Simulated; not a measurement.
**A low-energy model for CuF2 (1T sheet): bands, U and J**

Wanted: the parameters of a Hubbard-Kanamori model for CuF2 (1T sheet).

Calculated with an electronic-structure code; non-magnetic PBEsol, then constrained RPA, plane waves, PAW.

### 1. Set-up

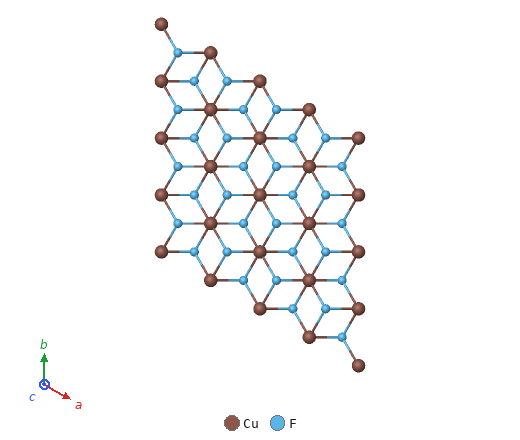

The starting structure, seen from above (copper brown, fluorine blue). 4×4×1 cells are drawn. Some periodic images of atoms are drawn too.

The cell holds 3 atoms: 1 Cu and 2 F. Its edges and angles: a = 3.136 Å, b = 3.136 Å, c = 28.816 Å, α = 90.0°, β = 90.0°, γ = 120.0°. Vacuum lies along c.

The structure was relaxed with PBEsol. The structure was generated from a model, not taken from a measurement. The runs that relaxed it are not among those shown. The program's search for lower electronic states was switched off, so nothing shows that the state found is the lowest. The default PAW set here is soft_2. Its files were made with PBE. The Coulomb interaction is cut off across the vacuum.

### 2. PBEsol bands and orbital weights

This step: DFT, PBEsol, plane waves, PAW.

Contents of input.yaml:

```yaml
crystal:
  lattice:
    - [0.0, -2.21760441, 2.21760441]
    - [2.21760441, 0.0, -2.21760441]
    - [16.63717949, 16.63717949, 16.63717949]
  atoms:
    - { symbol: Cu, position: [0.0, 0.0, 0.3211399461] }
    - { symbol: F, position: [0.3333333333, 0.6666666667, 0.3524955676] }
    - { symbol: F, position: [0.6666666667, 0.3333333333, 0.2897843245] }
  periodic: [true, true, false]
kpoints:
  mp_grid: { grid: [12, 12, 1] }
  band_path:
    path:
      - [0.0, 0.0, 0.0]
      - [0.5, 0.0, 0.0]
      - [0.33333333, 0.33333333, 0.0]
      - [0.0, 0.0, 0.0]
    npoints: 10
hamiltonian:
  xc: pbesol
scf:
  occupations: { method: gaussian, width: 0.08 }
  n_extra_bands: 19
  max_iter: 150
  lower_state_search: "off"
output:
  eigenvalues: true
  forces: true
  stress: true
  fatbands: true
  write_density: true
  write_potential: true
  elf: true
  volumetric_format: npy
```

Launch:

```bash
> dft run input.yaml --threads 4 --pin off --max-ram 14745MiB --backend cpu --events-out ev --progress --plain --runs-dir out
```

Numbers of over 12 decimals in the logs are rounded to 6 here.

Output:

```text
scf.n_extra_bands = 19 over 17 filled bands (N_el = 33.0): the run solves 36 bands
Engine: dft, aarch64-unknown-linux-gnu
Pseudopotentials: kind: paw
Pseudopotential: Cu, paw, valence charge 19, recommended cutoff 420 eV (normal), Cu.paw
Pseudopotential: F, paw, valence charge 7, recommended cutoff 420 eV (normal), F.paw
Functional definition: PBEsol
  exchange = pbesol_x
  correlation = pbesol_c
Crystal: 3 atoms, lattice volume = 245.453 Å³
Basis set: ecut = 420 eV, 4777 PW (Γ), exchange–correlation on 48×48×400 points (8 copies of the dense FFT grid, shifted against one another)
Bands: 36, of which v1, the nominal top of the filled ones, is band 17 counted from 1 (16 counted from 0)
Symmetry: 12 space group operations
Space group: P-3m1 (ITA 164), of the structure as read, at distance tolerance 6.3e-5 Å
k-points: 19 of 144
Non-local potential: Cu, projectors of the file, l = 0: 3, l = 1: 2, l = 2: 3, l = 3: 1
Non-local potential: F, projectors of the file, l = 0: 2, l = 1: 2, l = 2: 1
PAW form: soft (Blöchl's): semilocal exchange-correlation on the pseudo side does not see the compensation charge
PAW frozen core: Cu, regenerated for the run's functional, and the local potential with it (the file was generated under x = pbe(κ = 0.804, μ = 0.219515), c = pbe(β = 0.066725))
PAW frozen core: F, regenerated for the run's functional, and the local potential with it (the file was generated under x = pbe(κ = 0.804, μ = 0.219515), c = pbe(β = 0.066725))
PAW one-centre angular grid: Cu, 590 points (default); XC on 64 Gauss nodes
PAW one-centre angular grid: F, 110 points (default); XC on 64 Gauss nodes
Initial density: superposition of atomic densities (neutral atoms: chi_scale 0, normalization atom), corrected by the library's trained network
Initial wavefunctions: pseudopotential atomic-orbital guess
Functional: x = pbesol(κ = 0.804, μ = 0.123457), c = pbesol(β = 0.046)
SCF iter   1: F=—  HF=-8188.007931 eV  |F-HF|=—  |Δ(HF+E_count)|=         —  Δρ=6.50e-3  dr2=6.57e-2  ethr=1.77e-3  ⟨swp⟩=7.9  Hψ=4104  notcnv=0  defer=140
preconditioner: auto → LDOS  [metal: Δε(μ)=0.016 eV  Ē_g=18.458 eV  σ=0.080 eV  W_gap=0.11  n_scr=16 (ndim 8)  ℏωp=11.9 eV  f_vac=0.845  D(μ)=6.80/eV (n_scr^D=20)  β→1.0]
SCF iter   2: F=—  HF=-8188.007673 eV  |F-HF|=—  |Δ(HF+E_count)|=   2.59e-4  Δρ=6.74e-3  dr2=5.21e-2  ethr=1.99e-4  ⟨swp⟩=2.9  Hψ=1462  notcnv=0  defer=221
SCF iter   3: F=—  HF=-8187.989857 eV  |F-HF|=—  |Δ(HF+E_count)|=   1.78e-2  Δρ=1.66e-3  dr2=5.22e-3  ethr=1.58e-4  ⟨swp⟩=3.4  Hψ=1114  notcnv=0  defer=221
SCF iter   4: F=—  HF=-8187.991520 eV  |F-HF|=—  |Δ(HF+E_count)|=   1.66e-3  Δρ=1.67e-3  dr2=4.94e-3  ethr=1.58e-5  ⟨swp⟩=2.0  Hψ=655  notcnv=0  defer=221
SCF iter   5: F=—  HF=-8187.991672 eV  |F-HF|=—  |Δ(HF+E_count)|=   1.52e-4  Δρ=1.42e-3  dr2=3.48e-3  ethr=1.50e-5  ⟨swp⟩=1.9  Hψ=591  notcnv=0  defer=221
SCF iter   6: F=—  HF=-8187.991226 eV  |F-HF|=—  |Δ(HF+E_count)|=   4.46e-4  Δρ=2.54e-4  dr2=1.07e-4  ethr=1.05e-5  ⟨swp⟩=2.5  Hψ=804  notcnv=0  defer=221
SCF iter   7: F=—  HF=-8187.991426 eV  |F-HF|=—  |Δ(HF+E_count)|=   2.00e-4  Δρ=8.46e-5  dr2=1.67e-5  ethr=3.24e-7  ⟨swp⟩=2.6  Hψ=944  notcnv=0  defer=221
SCF iter   8: F=—  HF=-8187.991373 eV  |F-HF|=—  |Δ(HF+E_count)|=   5.27e-5  Δρ=1.52e-5  dr2=3.10e-7  ethr=5.05e-8  ⟨swp⟩=3.0  Hψ=1002  notcnv=0  defer=221
iter 9 met the thresholds in force, and the SCF goes on: an eigenvalue changes by 11.61 meV, over its tolerance of 10.00 meV (output.eigenvalues, Limitations)
SCF iter   9: F=-8187.991374 eV  HF=-8187.991374 eV  |F-HF|=1.39e-7  |Δ(HF+E_count)|=   1.19e-6  Δρ=2.11e-6  dr2=3.87e-9  ethr=3.03e-10  ⟨swp⟩=29.1  Hψ=7990  notcnv=0
SCF iter  10: F=-8187.991374 eV  HF=-8187.991374 eV  |F-HF|=3.88e-9  |Δ(HF+E_count)|=   1.37e-7  Δρ=3.06e-7  dr2=8.61e-11  ethr=1.17e-11  ⟨swp⟩=13.6  Hψ=4619  notcnv=0
SCF 1 converged in 10 iterations: F = -8187.991374 eV  dr2 = 8.61e-11
  greatest PAW one-centre occupation: 1.000 electrons in one spin orbital (limit 2), on the Cu atom at site 0 (counted from 0), in its partial waves of l = 0
NSCF: frozen V_eff on 31 k-points
WARN: The output density's exchange-correlation potential varies sharply where the density is thin. Do not read a vacuum level from v_tot or v_xc, or from such a field of the output density. On a cell that repeats whose density bears no net charge and no dipole along the vacuum's axis use v_es (v_loc + v_h of the components); under efield.dipole_correction with no amplitude use v_es + v_field, which holds any externa [...]
SCF converged after 10 iterations
an eigenvalue changed by more than its tolerance at an iteration that met the thresholds in force, so the SCF went on 1 time: the last check found none over its tolerance
Free energy (F): -8187.991374 eV
Harris-Foulkes:  -8187.991374 eV  (|F-HF|=3.88e-9)
Internal energy: -8187.968903 eV  (E = F + TS)
E sigma→0 (E₀):  -8187.980139 eV
Entropy (-TS):   -0.022471 eV (-7.490 meV/atom)
Fermi energy:    -7.192023 eV
--- Per-component energies (eV) ---
  E_band       = -1029.219084
  E_kinetic    = 705.669715
  E_local      = -79676.033151  (includes V_loc(G=0)·N_el)
  E_nonlocal   = 544.246055
  E_hartree    = 39146.287957
  E_xc         = -242.727339
  E_vxc        = -313.496298  (∫ρ·V_xc dr)
  E_paw        = -2014.483772  (= ΣΔE_a)
  E_vpaw       = -582.185225  (= ΣTr[D̂ρ^β])
  E_aug_tail   = 0.004538  (compensation charges beyond the density's cutoff)
  E_ewald      = 33348.776007
  E_core_change = 0.291087  (= ΣΔE_core)
  E_smearing   = -0.022471  (= −TS)
  E_closure    = -0.000000  (closes the sum)
  Σ components = -8187.991374   (vs F -8187.991374, Δ=0.00e0)
--- Forces (eV/Å), atoms counted from 1 ---
  atom   1  Cu    -0.00000000     0.00000000    -0.00000000
  atom   2  F      0.00579003     0.00579003     0.00579003
  atom   3  F     -0.00579003    -0.00579003    -0.00579003
  max |Σ_I F_I| component: 2.60e-18 eV/Å
--- 2D stress c σ (N/m, compression-positive) ---
        0.031133      -0.015566      -0.015566
       -0.015566       0.031133      -0.015566
       -0.015566      -0.015566       0.031133
  P = ½ c Tr σ = 0.0467 N/m
--- Band table (eV; the first three rows and the last of 19) ---
  k-point 0: bands = [... 13 lower, -8.8489, -8.1663, -6.9993, -6.9993, -3.2995, -0.8707 (-0.8707°), 0.0171 (-0.0318°?), 0.2548, ... 15 higher]
  k-point 1: bands = [... 13 lower, -8.7980, -8.1715, -7.0993, -7.0259, -3.0580, -0.7139 (-0.7140°), 0.1561 (0.1084°?), 0.4013, ... 15 higher]
  k-point 2: bands = [... 13 lower, -8.6940, -8.2132, -7.3362, -7.0866, -2.3968, -0.2725 (-0.2725°), 0.5709 (0.5277°?), 0.8350, ... 15 higher]
  k-point 18: bands = [... 13 lower, -8.4577, -8.4577, -7.5508, -7.5508, 1.7564, 3.9554, 4.4455, 4.4455, ... 15 higher]
  ° read free of the cell's end (the report's vacuum.weakly_bound_levels)
  °? not known for the slab's own: over its row's bound_up_to_ev there, or no deeper under its free states than its continued_xc_part_ev in size
```

Elapsed: 6.8 s, on 4 threads of Arm Neoverse V1, shared host; peak memory 0.63 GiB; 25 s of CPU time.

The column dr2 measures how far the density is from self-consistency, as an energy; F and HF (Harris–Foulkes) agree once it is small.

The electronic bands at the labelled points (eV, zero at the Fermi level):

| point | band 13 | band 14 | band 15 | band 16 | band 17 | band 18 | band 19 |
| --- | --- | --- | --- | --- | --- | --- | --- |
| Γ | -1.66 | -1.66 | -0.97 | 0.19 | 0.19 | 3.89 | 6.32 |
| M | -1.49 | -1.48 | -1.38 | -0.47 | 0.07 | 8.40 | 9.51 |
| K | -1.55 | -1.27 | -1.27 | -0.36 | -0.36 | 8.95 | 11.15 |
| Γ | -1.66 | -1.66 | -0.97 | 0.19 | 0.19 | 3.89 | 6.32 |

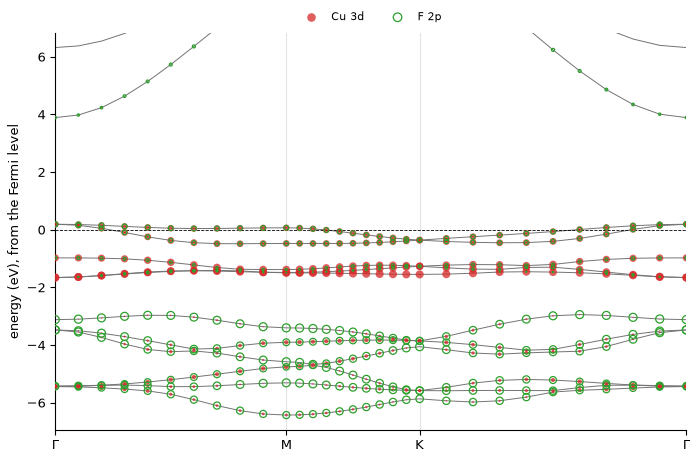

Electronic bands along the path; dots are coloured as in the legend, and their area grows with the weight.

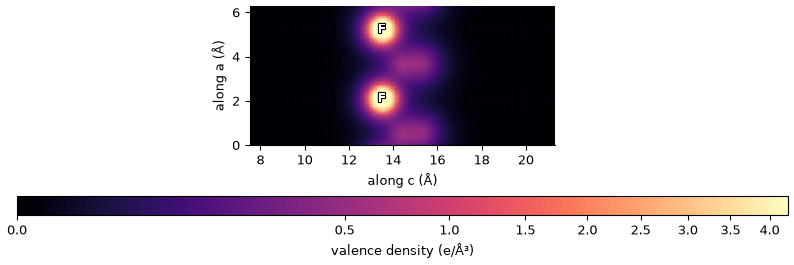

Valence density in the ca plane at fractional y = 0.333, with atoms of F within 0.2 Å of it. It is the smooth field of the valence electrons, not physical close to the nuclei. The colour scale is stretched toward low values. The far vacuum is left out of the map.

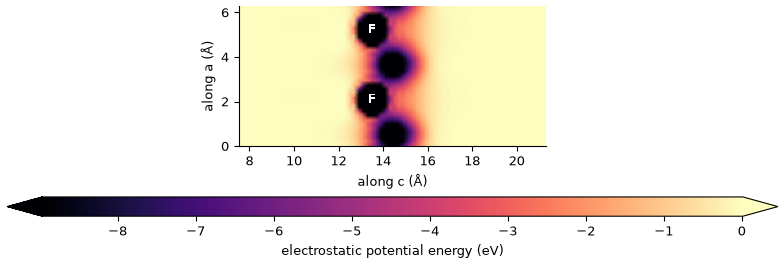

Electrostatic potential energy in the ca plane at fractional y = 0.333, with atoms of F within 0.2 Å of it. With pseudopotentials it is smooth inside the atoms' cores, unlike the true potential. The far vacuum is left out of the map.

### 3. Constrained RPA: Cu eg, bands v2 to v1, 6×6×1 mesh, medium accuracy

Constrained RPA screens the interaction with every transition except those inside the target bands, which a later many-body model would treat itself.

This step: constrained RPA on PBEsol, plane waves, PAW.

input.yaml, the sections that differ from step 2:

```yaml
kpoints:
  mp_grid: { grid: [12, 12, 1] }
output:
  crpa:
    kmesh: [6, 6, 1]
    target_bands: [v2, v1]
    projections: [{ species: Cu, l: d, shell: 3, orbitals: [dz2, dx2-y2] }]
  local_orbitals:
    kmesh: [12, 12, 1]
    orbitals: [{ species: Cu, l: d, shell: 3, orbitals: [dz2, dx2-y2] }]
    window: { bands: [v2, v1] }
    seedname: lo
# crystal, hamiltonian, scf: as in step 2
```

Output:

```text
[...]
Crystal: 3 atoms, lattice volume = 245.453 Å³
Basis set: ecut = 420 eV, 4777 PW (Γ)
Bands: 36, of which v1, the nominal top of the filled ones, is band 17 counted from 1 (16 counted from 0)
Symmetry: 12 space group operations
[...]
k-points: 19 of 144
[...]
SCF iter   1: F=—  HF=-8188.007965 eV  |F-HF|=—  |Δ(HF+E_count)|=         —  Δρ=6.50e-3  dr2=6.57e-2  ethr=1.77e-3  ⟨swp⟩=7.9  Hψ=4104  notcnv=0  defer=139
[...]
SCF iter   9: F=-8187.991495 eV  HF=-8187.991495 eV  |F-HF|=5.35e-8  |Δ(HF+E_count)|=   1.19e-6  Δρ=2.14e-6  dr2=4.04e-9  ethr=3.03e-10  ⟨swp⟩=20.0  Hψ=5413  notcnv=0
SCF 1 converged in 9 iterations: F = -8187.991495 eV  dr2 = 4.04e-9
[...]
NSCF: frozen V_eff on 22 k-points
[...]
cRPA screening: q 1/36
cRPA screening: q 2/36
cRPA screening: q 8/36 (q-point 3)
cRPA screening: q 14/36 (q-point 4)
cRPA screening: q 17/36 (q-point 8)
cRPA screening: q 23/36 (q-point 9)
cRPA screening: q 35/36 (q-point 15)
SCF converged after 9 iterations
Free energy (F): -8187.991495 eV
[...]
Internal energy: -8187.969024 eV  (E = F + TS)
E sigma→0 (E₀):  -8187.980259 eV
Entropy (-TS):   -0.022471 eV (-7.490 meV/atom)
Fermi energy:    -7.192016 eV
[...]
--- Band table (eV; the first three rows and the last of 19) ---
  k-point 0: bands = [... 13 lower, -8.8489, -8.1663, -6.9993, -6.9993, -3.2994, -0.8707, -0.0062, 0.2167, ... 15 higher]
  k-point 1: bands = [... 13 lower, -8.7980, -8.1715, -7.0993, -7.0259, -3.0578, -0.7140, 0.1330, 0.3631, ... 15 higher]
  k-point 2: bands = [... 13 lower, -8.6940, -8.2132, -7.3362, -7.0866, -2.3966, -0.2726, 0.5487, 0.7964, ... 15 higher]
  k-point 18: bands = [... 13 lower, -8.4577, -8.4577, -7.5508, -7.5508, 1.7564, 3.9560, 4.4455, 4.4455, ... 15 higher]
  the weakly bound empty levels are not read free of the cell's end (no_gap_told)
--- cRPA (band scheme, projected local orbitals): target bands 16..17 (1-based), 2 Wannier function(s), 6×6×1 mesh, 34 bands' worth read of 39 solved, ecut_chi 136.0 eV, v(q+G=0) probe_charge, pair densities all_electron ---
  bands read: the sum over 34 bands ends inside a degenerate multiplet in 2 slots, whose members it reads at an even weight; the widest, k=14: bands 34 to 35 (counted from 1) at 1/2 each
  χ-basis size per q: N_G = 817..927
  window electrons = 3.0000, filled by tetrahedron_uncorrected; constrained ε̄⁻¹(q = 0, 0) head = 0.776738; min gauge Gram eig = 0.5346
  Kanamori averages over each shell's own Wannier functions (sites counted from 0, functions from 1):
    Site 0, 3D, 2 of 5 d orbitals (Wannier functions 1, 2; wannier90's mr 1, 4):
      screened: U = 5.5295 eV, U' = 4.4460 eV, J = 0.5417 eV
      screened, to within: U = 8.1e-3 eV, U' = 8.1e-3 eV, J = 6.9e-4 eV
      bare: V = 18.5667 eV, V' = 16.9848 eV, J = 0.7909 eV
  Hermiticity witness max|P − P†| over intra, direct and exchange elements: 8.88e-15 eV (screened), 8.16e-18 eV (bare)
  Reality witness max|Im| over intra, direct and exchange elements: 2.15e-17 eV (screened), 1.69e-17 eV (bare)
```

Run time: 62 s. Hardware: 4 threads; peak memory 1.4 GiB; 3.8 min of CPU time.

This step gave:

```yaml
u: 5.530 eV
u_prime_inter_orbital: 4.446 eV
j: 0.5417 eV
bare_v: 18.57 eV
bare_j: 0.7909 eV
stated_bound_on_u: 0.008063 eV
u_over_bare_v: 0.2978
electrons_in_the_window: 3.000
head_of_the_constrained_inverse_dielectric_matrix: 0.7767
least_eigenvalue_of_the_projection_s_overlap: 0.5346
target_functions: 2
bands_in_the_sums: 34
r_m_s_miss_of_the_model_bands: 1.71e-5 eV
width_of_the_target_bands: 0.6769 eV
weight_of_the_projected_orbitals_in_the_window: 0.6815
```

On the Cu eg shell, screening brings the on-site interaction from 18.6 eV down to U = 5.53 eV.

Kanamori averages over each shell's functions. Crpa shells, by row:

| site | element | shell | orbitals | U (eV) | U' (eV) | J (eV) | bare V (eV) | bare V' (eV) | bare J (eV) | bound on U (eV) |
| --- | --- | --- | --- | --- | --- | --- | --- | --- | --- | --- |
| 1 | Cu | 3D | 2 | 5.53 | 4.446 | 0.5417 | 18.57 | 16.98 | 0.7909 | 0.008063 |

Density-density elements U_iijj, eV. U matrix, by row:

| orbital | Cu1 dz2 | Cu1 dx2-y2 |
| --- | --- | --- |
| Cu1 dz2 | 5.53 | 4.446 |
| Cu1 dx2-y2 | 4.446 | 5.53 |

Exchange elements U_ijji, eV. J matrix, by row:

| orbital | Cu1 dz2 | Cu1 dx2-y2 |
| --- | --- | --- |
| Cu1 dz2 | - | 0.542 |
| Cu1 dx2-y2 | 0.542 | - |

Projected local orbitals of the target window. Electronic bands along the path, in eV, zero at the Fermi level; # counts the bands kept:

| point | #1 | #2 |
| --- | --- | --- |
| Γ | 0.19 | 0.19 |
| M | -0.47 | 0.07 |
| K | -0.36 | -0.36 |
| Γ | 0.19 | 0.19 |

The same for Kohn-Sham, solved directly:

| point | #1 | #2 |
| --- | --- | --- |
| Γ | 0.19 | 0.19 |
| M | -0.47 | 0.07 |
| K | -0.36 | -0.36 |
| Γ | 0.19 | 0.19 |

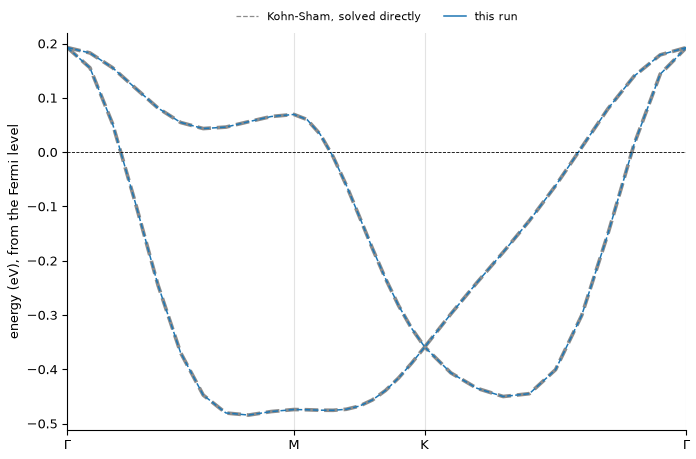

Electronic bands along the path; dashed: Kohn-Sham, solved directly.

Onsite levels, by row:

| orbital | level less Fermi level (eV) |
| --- | --- |
| Cu1 dz2 | -0.2077 |
| Cu1 dx2-y2 | -0.2077 |

Largest distinct elements between sites. Hoppings, by row:

| from | to | cell | distance (Å) | t (eV) |
| --- | --- | --- | --- | --- |
| Cu1 dx2-y2 | Cu1 dx2-y2 | -1 -1 0 | 3.136 | 0.1201 |
| Cu1 dz2 | Cu1 dz2 | 0 -1 0 | 3.136 | 0.0827 |
| Cu1 dz2 | Cu1 dx2-y2 | -1 0 0 | 3.136 | 0.0648 |
| Cu1 dz2 | Cu1 dz2 | 1 1 0 | 3.136 | -0.0296 |
| Cu1 dx2-y2 | Cu1 dx2-y2 | -2 -2 0 | 6.272 | 0.0295 |
| Cu1 dz2 | Cu1 dz2 | 2 0 0 | 6.272 | 0.0236 |
| Cu1 dx2-y2 | Cu1 dx2-y2 | 0 -2 0 | 6.272 | 0.0119 |
| Cu1 dz2 | Cu1 dz2 | 1 -1 0 | 5.432 | 0.0104 |
| Cu1 dx2-y2 | Cu1 dz2 | 0 -2 0 | 6.272 | -0.0102 |
| Cu1 dx2-y2 | Cu1 dx2-y2 | 1 0 0 | 3.136 | 0.0078 |
| Cu1 dx2-y2 | Cu1 dx2-y2 | -2 -1 0 | 5.432 | 0.0076 |
| Cu1 dz2 | Cu1 dz2 | 2 2 0 | 6.272 | 0.006 |

[end of part 1 of 2]

[Paths, hosts, dates, memory and timing lines, banners, echoed tables and standing remarks are left out of the program output.]

[Logs are printed without paths, hosts, clocks, repeated set-up lines and the standing remarks that a program may print on its own settings, such as how far it seeks lower states.]

[Runs of the session that timed out or met a known fault of the program may be left out.]

[Hosts, paths, dates, database ids (printed as entryN), source tags and the programs' standing remarks are cut or masked in the printed files.]
